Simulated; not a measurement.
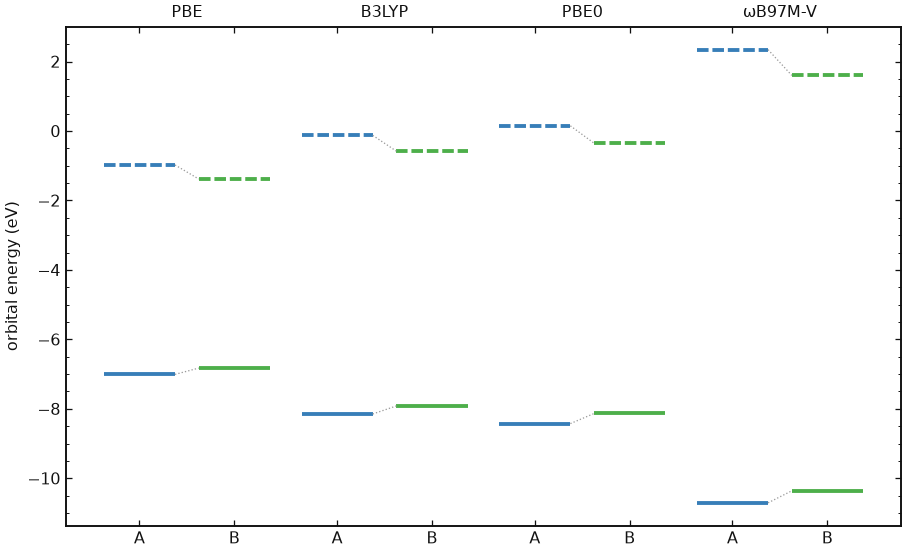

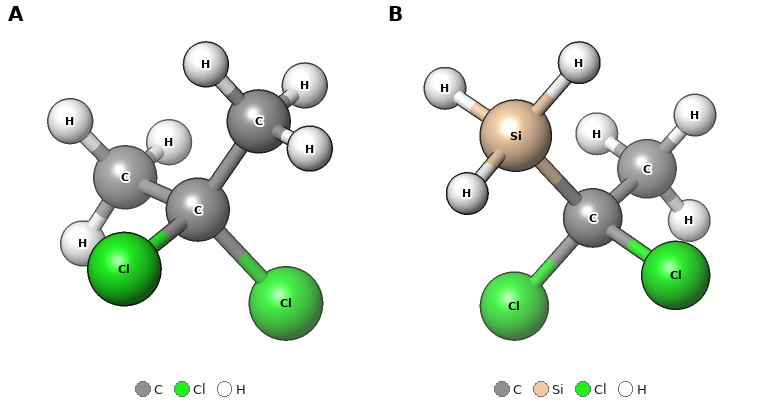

One change: A, C₃H₆Cl₂ (SMILES CC(C)(Cl)Cl), becomes B, C₂H₆Cl₂Si (SMILES CC([SiH3])(Cl)Cl). CH₃ on C is replaced by SiH₃. HOMO (solid) and LUMO (dashed) computed in def2-TZVPP at PBE0-D4/def2-TZVP geometries, both minima by their frequencies, gas phase. Empty levels above zero depend strongly on the basis.

Q: What does the change do to HOMO and LUMO?

A: PBE: the HOMO rises by 0.18 eV, the LUMO falls by 0.41 eV, and the separation goes from 6.03 to 5.44 eV. B3LYP: the HOMO rises by 0.23 eV, the LUMO falls by 0.46 eV, and the separation goes from 8.02 to 7.34 eV. PBE0: the HOMO rises by 0.29 eV, the LUMO falls by 0.50 eV, and the separation goes from 8.57 to 7.78 eV. ωB97M-V: the HOMO rises by 0.35 eV, the LUMO falls by 0.74 eV, and the separation goes from 13.05 to 11.96 eV.

Q: Do the functionals agree on the effect?

A: They agree on the direction for both levels; the HOMO shift lies between 0.18 and 0.35 eV and the LUMO shift between −0.74 and −0.41 eV, while the separations themselves differ by up to 7.0 eV between functionals.
